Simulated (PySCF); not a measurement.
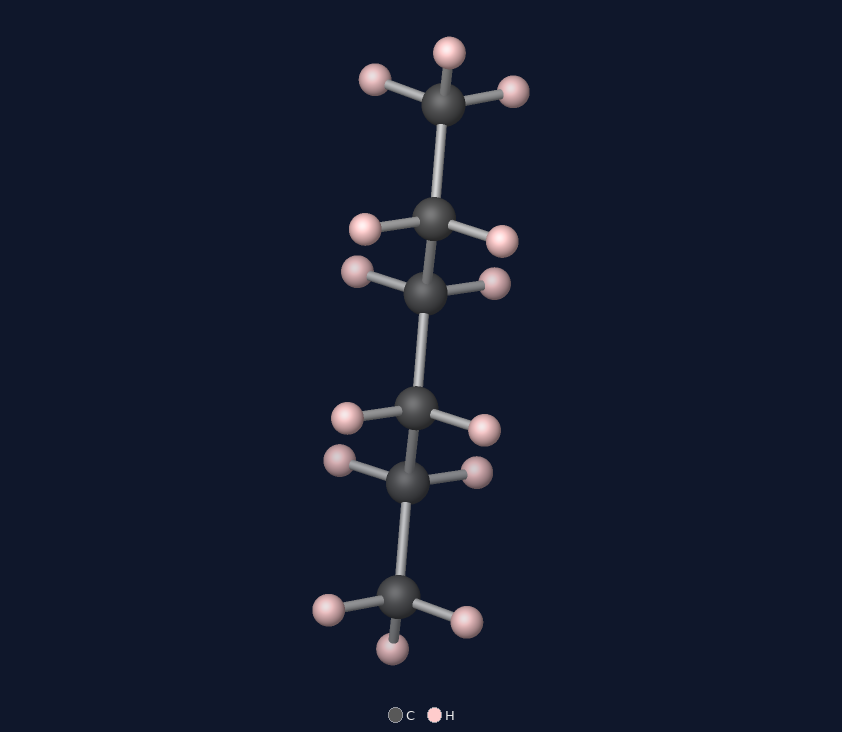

Computed geometry: PBE0-D3(BJ)/def2-SVP optimisation. No frequency run is at hand to confirm it as a minimum.

### What is the molecular formula?

C₆H₁₄, 20 atoms: 6 carbon and 14 hydrogen.

### Describe its rings.

It has no ring.

### Write the SMILES.

CCCCCC

The PBE0-D3(BJ)/def2-SVP geometry optimisation behind this (20 atoms in its input) took 26 s of wall time on one thread (processor not recorded).
